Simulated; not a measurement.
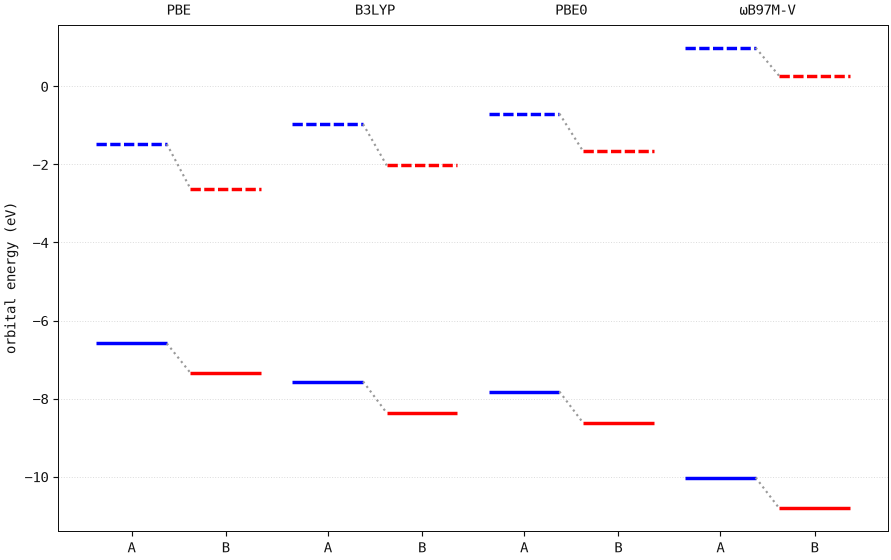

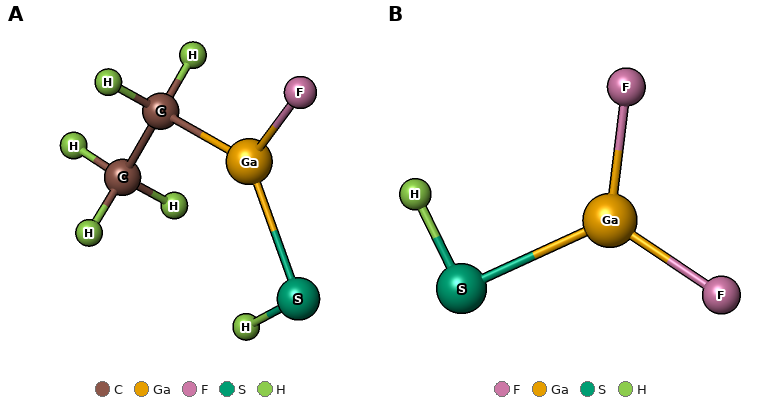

One change: A, C₂H₆FGaS (SMILES C[CH2][Ga]([F])[SH]), becomes B, GaHSF₂ (SMILES [F][Ga]([F])[SH]). C₂H₅ on Ga is replaced by F. HOMO (solid) and LUMO (dashed) computed in def2-TZVPP at PBE0-D4/def2-TZVP geometries, both minima by their frequencies, gas phase. Empty levels above zero depend strongly on the basis.

**What does the change do to HOMO and LUMO?**

PBE: the HOMO falls by 0.75 eV, the LUMO falls by 1.14 eV, and the separation goes from 5.11 to 4.72 eV. B3LYP: the HOMO falls by 0.81 eV, the LUMO falls by 1.06 eV, and the separation goes from 6.59 to 6.34 eV. PBE0: the HOMO falls by 0.80 eV, the LUMO falls by 0.96 eV, and the separation goes from 7.12 to 6.96 eV. ωB97M-V: the HOMO falls by 0.79 eV, the LUMO falls by 0.72 eV, and the separation goes from 11.01 to 11.08 eV.

**Do the functionals agree on the effect?**

They agree on the direction for both levels; the HOMO shift lies between −0.81 and −0.75 eV and the LUMO shift between −1.14 and −0.72 eV, while the separations themselves differ by up to 6.4 eV between functionals.

Caveats: one conformer of each flexible molecule.
